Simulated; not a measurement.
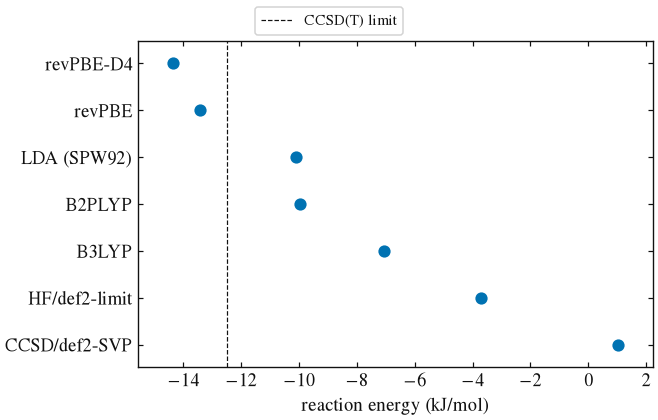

Electronic reaction energy of TaH₄O₄Cl ([OH][Ta]([OH])([OH])([OH])[Cl]) + HCl (Cl) → TaH₃O₃Cl₂ ([OH][Ta]([OH])([OH])([Cl])[Cl]) + H₂O (O) (SMILES in brackets) at several levels (functionals in def2-TZVPP unless a basis is named), isolated molecules at PBE0-D4 triple-zeta geometries, minima by their frequencies, no zero-point or thermal terms. The line is frozen-core CCSD(T) at the basis limit (MP2 extrapolated from triple and quadruple zeta, plus CCSD(T) less MP2 in a smaller set). B2PLYP holds a correlation term that converges slowly with the basis, so part of the distance to the limit is basis error. No dispersion term is added to revPBE, B2PLYP and B3LYP. The distance of CCSD/def2-SVP to the limit includes basis error. Core potentials past Kr.

Q: What range do the values span, the line included?

A: From −14.4 kJ/mol (revPBE-D4) to 1.0 kJ/mol (CCSD/def2-SVP).

Q: Which level comes closest to the line (CCSD(T) limit), and which misses most?

A: Closest revPBE (−13.4 kJ/mol), against −12.5 kJ/mol; farthest CCSD/def2-SVP (1.0 kJ/mol).

Known limits of this run: outer-core shells are correlated without core-valence functions, which makes the correlated values less sure; spin-orbit coupling is left out, and with Ta it can shift these values.
